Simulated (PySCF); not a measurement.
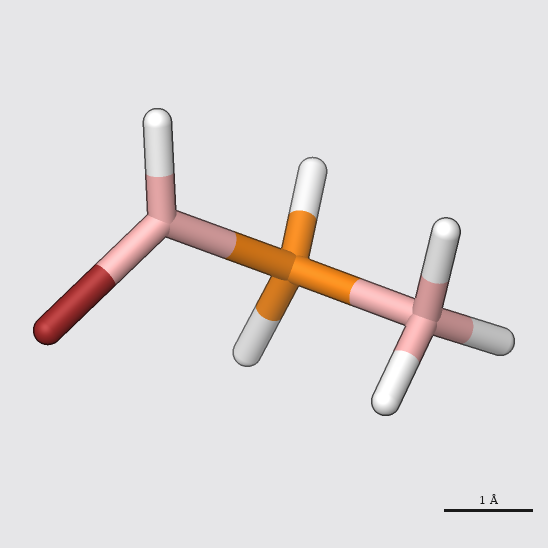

Rendered structure (stick style). Every bond is drawn as one stick, whatever its order. Colours: boron pink, phosphorus orange, bromine red, hydrogen white.

The computed structure is the end point of a PBE0-D3(BJ)/def2-SVP optimisation. No frequency run is at hand to confirm it as a minimum.

> Count the atoms of each element.

B₂BrH₆P, 10 atoms: 2 boron, 1 bromine, 6 hydrogen and 1 phosphorus.

> Count the bonded pairs by element.

4 B–H, 2 B–P, 2 P–H, 1 B–Br.

> Describe its rings.

It has no ring.

> What is its SMILES?

[BH3-][PH2+]BBr

Time and hardware: the PBE0-D3(BJ)/def2-SVP geometry optimisation behind this (10 atoms in its input) took 24 s (wall time) on one thread (processor not recorded).
